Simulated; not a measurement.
## Single-point calculation of CHI₂

System: CHI₂, multiplicity 2.
Method: PBE0/def2-QZVP, UKS, core potentials def2-QZVP.

The geometry comes from this level: PBE0-D4/def2-TZVP.

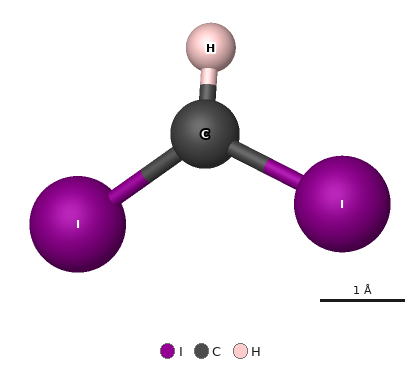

*The structure (ball-and-stick view, seen at a tilt).*

Bond lengths as drawn: C–H 1.08 Å and C–I 2.04 Å.

### Results in brief

| quantity | value |
| --- | --- |
| outcome | converged |
| total energy | −634.057497 hartree |
| basis functions | 251 |
| ⟨S²⟩ | 0.758 |
| SCF solution under orbital rotations | stable |
| hardware | 56 threads of Arm Neoverse N1, 90 GiB of memory available, host not shared |
| wall time | 1.8 s (CPU time 56 s) |
| peak memory | 0.97 GiB |

### Input file
```yaml
basis:
  gaussian:
    orbitals: def2-QZVP.json
crystal:
  periodic: [false, false, false]
  atoms:
    - {symbol: I, position_ang: [-1.742300, 0.249400, -0.792900]}
    - {symbol: C, position_ang: [0.100200, 0.188400, 0.074900]}
    - {symbol: I, position_ang: [0.933100, -1.516900, 0.816100]}
    - {symbol: H, position_ang: [0.764600, 1.018800, -0.118300]}
magnetization:
  spin_polarized: true
  initial_magnetization: 1
hamiltonian:
  xc: {name: PBE0}
```

Command:
```bash
dft run run.yaml --threads 56 --pin off --max-ram 55680MiB --events-out events.jsonl --progress --plain --runs-dir runs
```

### Log
```
Functional definition: PBE0
  name "PBE0"
  parameter a = 0.25
  parameter kappa = 0.804
  parameter beta = 0.06672455060314922
  exchange = (1 - a)*pbe_x(kappa = kappa, mu = beta*pi^2/3) + a*exact_x
  correlation = pbe_c(beta = beta)
1105 factors; their error is unknown
mean field evaluation 1: about -17248.1275 eV, gradient 3.3e1 eV
mean field evaluation 2: about -17233.7819 eV, gradient 6.1e1 eV
mean field evaluation 4: about -17253.4543 eV, gradient 3.0e0 eV
mean field evaluation 8: about -17253.4970 eV, gradient 1.8e-1 eV
mean field evaluation 16: about -17253.5834 eV, gradient 9.3e-4 eV
mean field -17253.58342840 eV, -634.0574960949 hartree, gradient 8.0e-5 eV, S^2 0.758186; 0 other end points of the search recorded, 0 dependent functions left out
reference -17253.58345507 eV, -634.0574970749 hartree; 29, 28 occupied and 222, 223 virtual orbitals, 1105 factors
Total energy: -17253.58345507 eV, -634.0574970749 hartree
```
